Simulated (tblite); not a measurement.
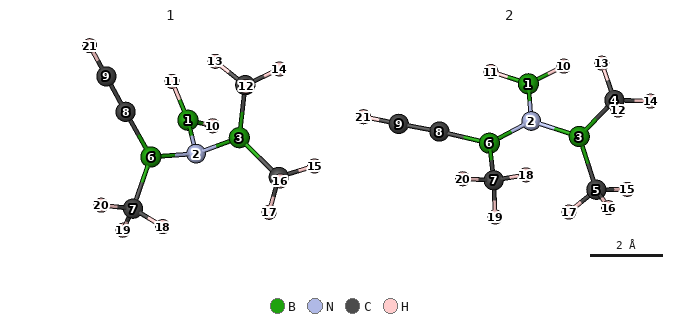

Two geometries of C5H12B3N, drawn at one scale. One is the start of a relaxation, the other its converged end. Style: ball-and-stick. Shown face on.

Level of theory: tblite 0.8.0, GFN2-xTB geometry optimisation, gas phase. 

**Which geometry has the lower energy?**

Structure 2 is the relaxed one. The largest move after the best rigid fit is that of H21, 3.62 Å. Largest moves by element: H 3.62 Å, C 2.52 Å, B 1.25 Å, N 1.04 Å. Near-neighbour distances that change, for instance: B1–N2 1.537 → 1.417 Å, N2–B6 1.536 → 1.433 Å, N2–B3 1.530 → 1.460 Å, B6–C8 1.551 → 1.517 Å. Among the angles between lasting bonds that change: B1–N2–B6 111.3° → 122.5°, B3–N2–B6 110.4° → 120.5°, B1–N2–B3 111.5° → 117.1°. Among other motions, groups turn about B6–C7 by about 35°. After 221 geometry steps the energy has fallen by 43.8 kcal/mol.

The GFN2-xTB geometry optimisation behind this (21 atoms in its input) took 6.2 s (wall time) on one thread of Intel Xeon at 2.5 GHz, with a peak memory of 0.18 GiB. The host was shared, so the time is rough.
